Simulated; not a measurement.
# Phonon calculation of C3H7AlFNO

System: C3H7AlFNO.
Method: RKS PBE/STO-3G.

It belongs to a series of runs on one base structure; here: vibrations at the highest image of the band. Figures and captions count atoms from 1; the log counts them from 0 in places.

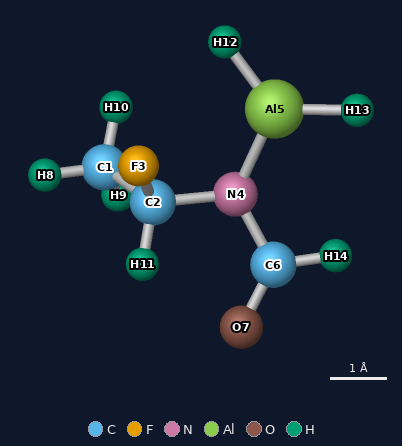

Fig. 1: The structure (ball-and-stick view, seen at a tilt; atoms are numbered from 1 in the order of the input). Sticks mark near contacts. Bond lengths as drawn: Al–H 1.51 Å, Al–N 1.80 Å, C–C 1.57 Å, C–F 1.42 Å, C–H 1.11 to 1.13 Å, C–N 1.45 to 1.51 Å and C–O 1.27 Å.

**Key numbers**

```csv
quantity,value
outcome,converged
total energy,−15856.3646 eV
mean-field energy,−15856.3646 eV
largest force (length of the vector),0.026 eV/Å
hardware,"1 thread of Arm Neoverse V1, 24 GiB of memory available, shared host"
wall time,3.7 min
peak memory,0.1 GiB
```

**Input**
```yaml
crystal:
  periodic: [false, false, false]
  atoms:
    - { symbol: C, position_ang: [-0.416338, -1.204781, 1.411668] }
    - { symbol: C, position_ang: [0.231279, -0.882944, 0.01392] }
    - { symbol: F, position_ang: [1.65051, -0.911306, 0.105078] }
    - { symbol: "N", position_ang: [-0.122237, 0.500994, -0.489483] }
    - { symbol: Al, position_ang: [0.985165, 1.802936, 0.072052] }
    - { symbol: C, position_ang: [-0.858326, 0.482044, -1.737186] }
    - { symbol: O, position_ang: [-1.317268, -0.561311, -2.287116] }
    - { symbol: H, position_ang: [-0.139913, -2.226738, 1.732885] }
    - { symbol: H, position_ang: [-1.51728, -1.142831, 1.329308] }
    - { symbol: H, position_ang: [-0.070098, -0.484026, 2.176203] }
    - { symbol: H, position_ang: [-0.161768, -1.599722, -0.771564] }
    - { symbol: H, position_ang: [1.706712, 1.609741, 1.38107] }
    - { symbol: H, position_ang: [0.995405, 3.052092, -0.772832] }
    - { symbol: H, position_ang: [-0.978742, 1.536353, -2.135303] }
basis:
  gaussian: { orbitals: STO-3G }
hamiltonian:
  xc: pbe
phonons: {}
```

Launched with:
```bash
dft run input.yaml --threads 1 --pin off --max-ram 2048MiB --backend cpu --events-out ev --progress --plain --runs-dir out
```

**Output**
```
Engine: dft, aarch64-unknown-linux-gnu
Functional definition: PBE
  parameter kappa = 0.804
  parameter beta = 0.06672455060314922
  exchange = pbe_x(kappa = kappa, mu = beta*pi^2/3)
  correlation = pbe_c(beta = beta)
690 factors; integrals over basis functions are off by at most 1.5e-5 eV
mean field evaluation 1: about -15852.3732 eV, gradient 3.7e1 eV
mean field evaluation 2: about -15831.4198 eV, gradient 9.5e1 eV
mean field evaluation 4: about -15856.2092 eV, gradient 1.1e1 eV
mean field evaluation 8: about -15856.3642 eV, gradient 3.1e-1 eV
mean field evaluation 16: about -15856.3646 eV, gradient 1.7e-5 eV
mean field -15856.36461954 eV, -582.7106519380 hartree, gradient 1.7e-5 eV, S^2 0.000000; 0 other end points of the search recorded, 0 dependent functions left out
the calculation of the forces begins
reference -15856.36464403 eV, -582.7106528382 hartree; 31, 31 occupied and 15, 15 virtual orbitals, 690 factors
these checks for a lower state are left out or cut short: stability, starts, cluster_reference, orbital_swaps, neighbouring_geometries, increment
690 factors; integrals over basis functions are off by at most 1.5e-5 eV
mean field -15856.36440713 eV, -582.7106441323 hartree, gradient 2.8e-6 eV, S^2 0.000000; 0 other end points of the search recorded, 0 dependent functions left out
[... from here on the field's lines of each further geometry are left out, up to the last ...]
the calculation of the forces begins
reference -15856.36462224 eV, -582.7106520374 hartree; 31, 31 occupied and 15, 15 virtual orbitals, 690 factors
these checks for a lower state are left out or cut short: stability, starts, cluster_reference, orbital_swaps, neighbouring_geometries, increment
690 factors; integrals over basis functions are off by at most 1.5e-5 eV
mean field -15856.36458575 eV, -582.7106506963 hartree, gradient 1.1e-6 eV, S^2 0.000000; 0 other end points of the search recorded, 0 dependent functions left out
the calculation of the forces begins
reference -15856.36461025 eV, -582.7106515966 hartree; 31, 31 occupied and 15, 15 virtual orbitals, 690 factors
WARN: phonons: modes at or below zero, which the zero-point energy, F, S and C_V leave out: 1, the lowest at -148.37 cm⁻¹. A minimum has none, and a first-order saddle one
Total energy: -15856.36464403 eV, -582.7106528382 hartree
Atom 0 at    -0.416338    -1.204781     1.411668 Å, force    -0.004388     0.001552     0.001989 eV/Å
Atom 1 at     0.231279    -0.882944     0.013920 Å, force    -0.001108     0.003756    -0.004017 eV/Å
Atom 2 at     1.650510    -0.911306     0.105078 Å, force     0.003876     0.001846     0.002723 eV/Å
Atom 3 at    -0.122237     0.500994    -0.489483 Å, force     0.011061     0.002245    -0.003181 eV/Å
Atom 4 at     0.985165     1.802936     0.072052 Å, force    -0.013633     0.008031     0.010801 eV/Å
Atom 5 at    -0.858326     0.482044    -1.737186 Å, force    -0.004227    -0.024989    -0.004741 eV/Å
Atom 6 at    -1.317268    -0.561311    -2.287116 Å, force    -0.004593     0.016388     0.004543 eV/Å
Atom 7 at    -0.139913    -2.226738     1.732885 Å, force     0.005006     0.000762    -0.000974 eV/Å
Atom 8 at    -1.517280    -1.142831     1.329308 Å, force     0.000059    -0.005123    -0.001387 eV/Å
Atom 9 at    -0.070098    -0.484026     2.176203 Å, force    -0.003876     0.001283     0.000461 eV/Å
Atom 10 at    -0.161768    -1.599722    -0.771564 Å, force     0.000440    -0.001166    -0.001203 eV/Å
Atom 11 at     1.706712     1.609741     1.381070 Å, force     0.002654    -0.002511    -0.001309 eV/Å
Atom 12 at     0.995405     3.052092    -0.772832 Å, force     0.009513    -0.005058    -0.006099 eV/Å
Atom 13 at    -0.978742     1.536353    -2.135303 Å, force    -0.000783     0.002985     0.002392 eV/Å
Dipole moment:     0.187592     0.224680     0.319614 e Å
Vibrations: -148.37 78.12 131.34 170.57 191.86 238.76 295.31 349.47 457.79 506.06 556.31 634.28 672.30 757.44 900.24 918.69 950.84 1015.31 1130.03 1150.60 1198.03 1204.97 1332.54 1425.41 1436.31 1500.47 1626.63 1631.96 1781.67 2430.68 2487.51 3078.57 3110.53 3245.51 3417.67 3422.32 cm⁻¹, zero-point energy 2.816679 eV
```

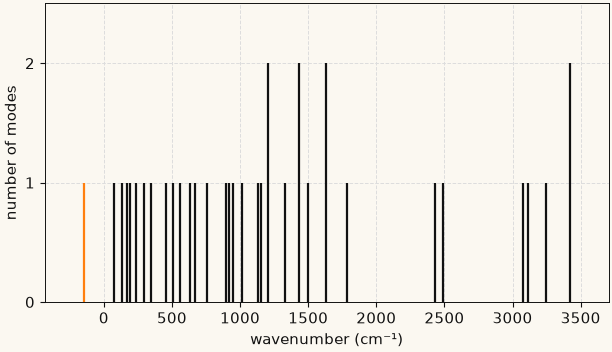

Fig. 2: Harmonic vibrational wavenumbers from the force constants; neighbouring modes closer than 16 cm⁻¹ are counted in one stick, and imaginary ones are drawn at negative wavenumbers. 36 modes from 148i to 3422 cm⁻¹, 1 imaginary beyond 8i (148i cm⁻¹): a first-order saddle point, if the geometry is stationary.
